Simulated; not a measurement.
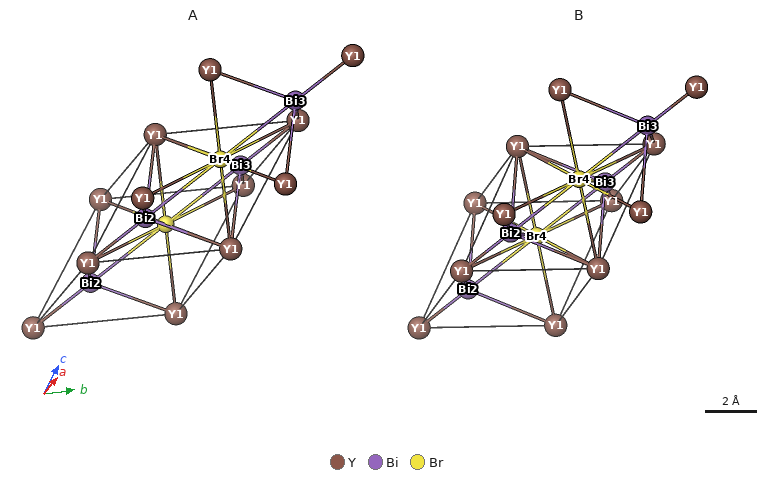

Two geometries of crystalline YBi2Br (a generated structure, set up in R-3m) (coarse preliminary run), drawn at one scale. One is the start of a relaxation, the other its converged end. The picture is a ball-and-stick view of the cell of the calculation, repeated 2 × 1 × 1 with one cell outlined, seen from a free direction.

Theory: DFT PBE, scalar-relativistic, plane waves, PAW. Settings: plane-wave cutoff 420 eV; k-point mesh 6 × 6 × 6; occupations gaussian; smearing width 0.1 eV; no spin polarisation; cell and atoms relaxed; force threshold 0.04 eV/Å; at most 70 steps.

> Which one is relaxed?

Structure A is the relaxed one. Over 5 accepted moves (7 points after the start) the energy falls by 429 meV per atom. Largest force component: 3.6 eV/Å at the start, 0.0016 eV/Å at the end. The pressure goes from 5.95 to −0.01 GPa. The SCF was repeated twice at an unchanged geometry on a basis and grid sized afresh for the cell, which shifted the energy by 0.3 meV per atom at most. The largest moves relative to the cell, 0.11 Å, are those of Bi2 and Bi3. Bi3 goes along [−1 −1 −1]. Br and Y stay in place. The drawn cell changes as follows: a = b = c 5.476 → 5.783 Å (+5.6 %), α 65.8° → 57.5°, β 65.8° → 57.5°, γ 65.8° → 57.5°; the volume changes by −1.3 %. Some distances before and after: Y1–Bi2 2.669 → 3.124 Å, Bi2–Br4 3.727 → 4.087 Å, Bi2–Br4 (another image) 3.478 → 3.294 Å, Y1–Bi2 (another image) 3.788 → 3.629 Å. Bond angles that change, for instance: Y1–Bi2–Y1 103.5° → 100.2°, Y1–Bi2–Y1 114.9° → 117.6°. The space group stays R-3m (No. 166).

The PBE cell relaxation behind this (4 atoms in its input) needed 59 s (wall time) on one thread of Arm Neoverse V1, with a peak memory of 0.49 GiB. Launch command: `dft run input.yaml --threads 1 --pin off --max-ram 2560MiB --backend cpu --events-out ev --progress --plain --runs-dir out`. The host was shared with other jobs. The program was a development build.
